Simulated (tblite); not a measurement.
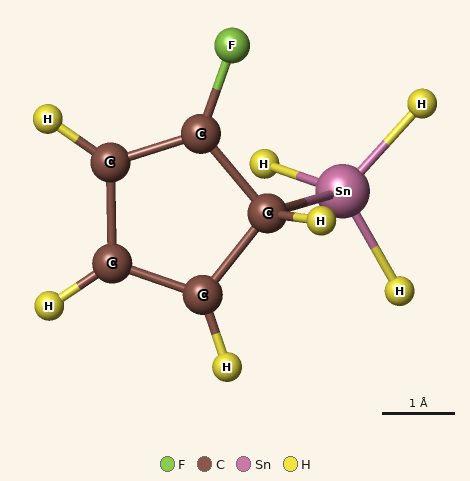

**Figure 1.** The structure as given in the input (ball-and-stick view, seen at a tilt). Sticks mark near contacts. Bond lengths as drawn: C–C 1.34 to 1.48 Å, C–F 1.34 Å, C–H 1.07 to 1.09 Å, C–Sn 2.20 Å and H–Sn 1.66 to 1.67 Å.

## C₅H₇FSn: relaxed scan

The run: relaxed scan of C₅H₇FSn. Method and program: GFN2-xTB relaxed scan under a harmonic restraint, gas phase (tblite 0.8.0).

### Input
```
{"job": {"xc": "GFN2-xTB", "basis": "xTB", "coordinate": [["d", [4, 3], 1], ["d", [4, 1], -1]], "kind": "drive"}, "charge": 0, "multiplicity": 1}
F      1.372760     1.305657     2.260028
C      1.946999     0.968335     1.094257
C      1.187113     0.986180    -0.162338
C      2.216099     0.627390    -1.157159
Sn    -0.260245    -0.669801    -0.088828
C      3.371554     0.353015    -0.522313
C      3.211770     0.564455     0.891420
H      0.623746     1.894526    -0.355946
H      2.029045     0.602840    -2.215126
H     -1.512674    -0.314684     0.956500
H      0.507589    -2.051568     0.422313
H     -0.890108    -0.914806    -1.615016
H      4.296732     0.046318    -0.975924
H      3.974770     0.436037     1.635181
```

The first line tells a small driver script what to run in tblite; the rest is the geometry in Å.

Machine: 1 CPU thread, shared host.

Command:
```bash
OMP_NUM_THREADS=1 python <driver script> task.json out
```

### The program's output
```
point  coordinate     E/eV
  0      0.147     -572.45344
  1      0.294     -572.41377
  2      0.439     -572.34334
  3      0.582     -572.23818
  4      0.725     -572.09469
  5      0.871     -571.91171
  6      1.111     -572.09687
  7      1.253     -572.18308
```

### Summary

```csv
quantity,value
outcome,converged
wall time,1.4 s
peak memory,0.19 GiB
```

Hardware used: one thread of Intel Xeon Platinum 8581C. The machine was shared with other jobs.
